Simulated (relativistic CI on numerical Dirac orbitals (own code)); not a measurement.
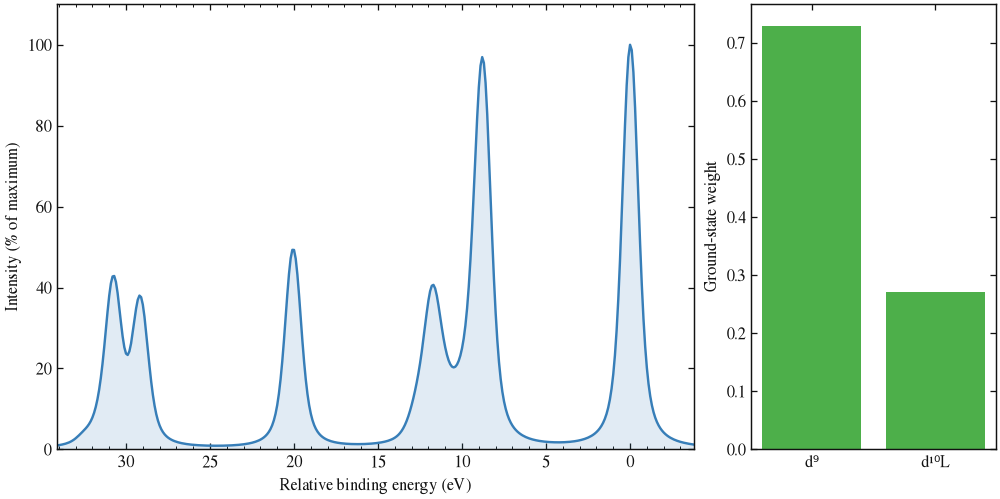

2p photoemission of nominal Cu²⁺ (d⁹) with Δ = 0.6, U_dd = 8.4, U_pd = 10.8, 10Dq = 1.35 (ligand 0.3), V(eg) = 1.2, V(t2g) = −0.62 eV, final-state hopping scaled by 1. Charge-transfer multiplet model of a cubic metal–ligand cluster, up to 1 ligand hole (L), atomic integrals computed for Dirac–Coulomb–Breit ions and scaled by 0.9, 300 K, Voigt broadening (Lorentzian 0.6 eV, Gaussian 0.8 eV). Energies are counted from the highest peak in the lower part of the range.

> What does the figure show?

The main maxima lie at 0.0 eV (100), 8.8 eV (97), 11.7 eV (41), 20.1 eV (49), 29.2 eV (38) and 30.7 eV (43), heights in % of the largest. The features below about 16 eV belong to the 2p₃/₂ hole, those above mostly to the 2p₁/₂ hole. The ground state is 73 % d⁹ and 27 % d¹⁰L, with 9.27 d electrons and S = 0.50.
